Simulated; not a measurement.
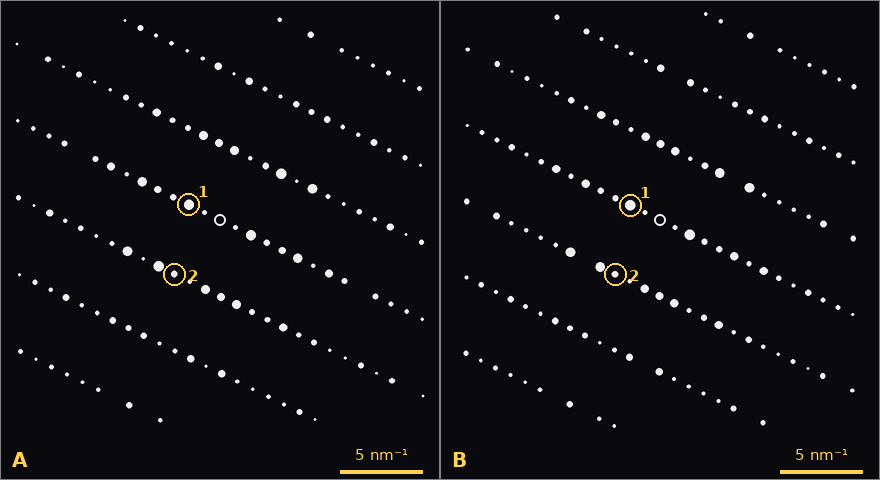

Kinematic electron diffraction patterns (300 kV, B = 0.5 Å², same scale) along [110] of the run's own cell, for the start and the end of one relaxation of Ni3F2 with DFT PBE, scalar-relativistic, plane waves, PAW. k mesh 18×18×4. The start is a generated model structure, and the relaxation ends in the nearest stationary point of its symmetry, not necessarily the ground state. Spot 1 is 0 0 -2 and spot 2 is -1 1 -1 in both.

Start structure:

```
Ni F
1.0
     2.73860    0.00000    0.00000
    -1.36930    2.37170    0.00000
     0.00000    0.00000    9.40387
Ni F
3 2
Cartesian
  0.0000 0.0000 0.0000
  0.0000 1.5811 5.5937
  1.3693 0.7906 3.8102
  0.0000 1.5811 1.2803
  1.3693 0.7906 8.1235
```

Question: Which pattern belongs to the start structure, and which to the relaxed one?

Answer: A is the start: its cell gives d(1) = 4.702 Å, d(2) = 2.300 Å and an angle of 75.8°. B is the relaxed structure, with d(1) = 4.933 Å (+4.9 %), d(2) = 2.316 Å (+0.7 %) and 76.4°.

Question: Name reflections whose intensity changes strongly on relaxation.

Answer: 1 -1 -4 goes from 9.2 to 3.6 % of the strongest spot.

Question: What did the relaxation do to the structure and the energy?

Answer: The volume changed by +5.9 % to 12.94 Å³ an atom; with the mean shift removed, the atoms moved by up to 0.10 Å relative to the cell; the space group stayed P-3m1 (No. 164); the free energy fell by 1.2 meV an atom. Relaxed cell: a = 2.752 Å, b = 2.752 Å, c = 9.866 Å, α = 90.00°, β = 90.00°, γ = 120.00°.

Cost: the PBE cell relaxation behind this (5 atoms in its input) took 6 min on one thread of AMD EPYC 9R45 (Zen 5), with a peak memory of 0.81 GiB. Launch command: `dft run input.yaml --threads 1 --pin off --max-ram 2560MiB --backend cpu --events-out ev --progress --plain --runs-dir out`. The host was shared with other jobs. The program was a development build.
